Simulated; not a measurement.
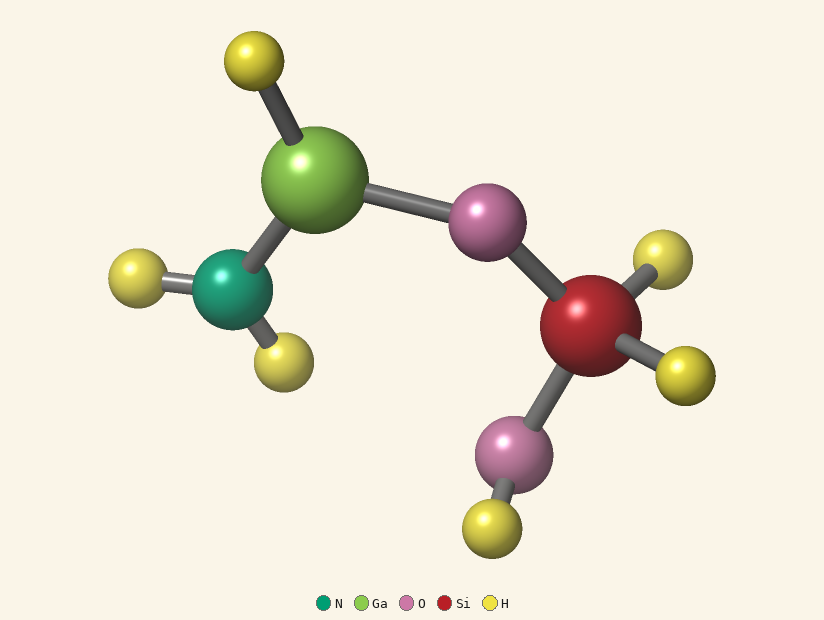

The geometry was computed by an optimisation with PBE0-D4/def2-TZVP. No frequency run is at hand to confirm it as a minimum. Program: an electronic-structure code.

Tabulate HOMO energy (eV), dipole (D) at these levels: B3LYP-D4/def2-TZVPP; PBE-D4/def2-TZVPP; r2SCAN-D4/def2-TZVPP; ωB97M-V/def2-TZVPP.

| level | HOMO energy (eV) | dipole (D) |
| --- | --- | --- |
| B3LYP-D4/def2-TZVPP | −7.23 | 2.04 |
| PBE-D4/def2-TZVPP | −6.09 | 2.08 |
| r2SCAN-D4/def2-TZVPP | −6.39 | 2.09 |
| ωB97M-V/def2-TZVPP | −9.86 | 2.05 |

Cost: 4 timed runs behind this (inputs of 11 atoms) took 2.8 to 13 s of wall time each, on 4 threads of Arm Neoverse V2. The hosts were shared with other jobs. The program was a development build.
